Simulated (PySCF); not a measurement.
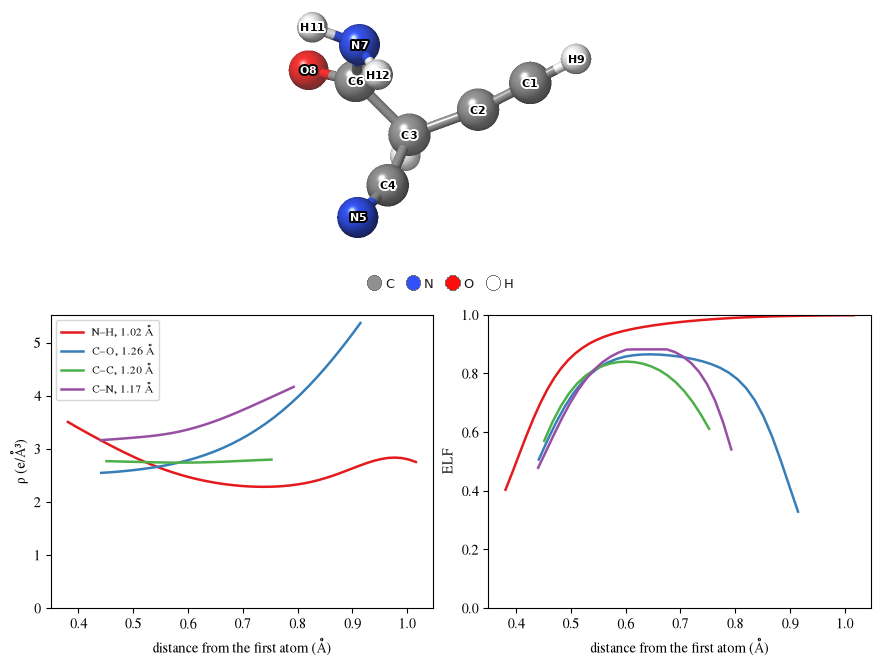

Figure. C5H4N2O (charge −1, doublet). Electron density and ELF along straight lines between neighbouring atoms. The curves leave out the atomic cores. The structure is drawn too.

Geometry: GFN2-xTB.

Theory: UKS B3LYP, pcH-1 on C H N O, non-relativistic, mean-field spin-orbit, GIAO (PySCF 2.14.0, density-fitted response routines).

```xyz
12

C     1.1947    1.6924    1.4015
C     1.0642    0.9762    0.4425
C     0.6907    0.0450   -0.6137
C     0.9511   -1.3441   -0.2687
N     0.8833   -2.5028   -0.0873
C    -0.7940    0.0049   -0.8690
N    -1.6019   -0.1881    0.2998
O    -1.3050    0.0699   -2.0208
H     1.3084    2.3452    2.2172
H     1.2080    0.2932   -1.5484
H    -2.4762   -0.6312    0.0325
H    -1.1222   -0.7613    0.9884
```

Q: What can be read from the curves?

A: N–H (1.02 Å): ρ at the midpoint is about 2.8 e/Å³; the ELF climbs to about 1 towards the hydrogen, as it does in any bond to H (an ordinary covalent bond to hydrogen).
C–O (1.26 Å): the density is about 2.9 e/Å³ at the midpoint; the ELF peaks at about 0.85 between the atoms; a short, strongly polar bond.
C–C (1.20 Å): ρ at the midpoint is about 2.7 e/Å³; the ELF peaks at about 0.85 between the atoms: a short, multiple covalent bond.
C–N (1.17 Å): ρ is about 3.3 e/Å³ halfway; the ELF peaks at about 0.90 between the atoms (a short, multiple covalent bond).

Timing: the PySCF run behind this (12 atoms in its input) needed 52 s on one thread of Arm Neoverse V1, with a peak memory of 0.89 GiB. The host was shared with other jobs, which can slow a run.
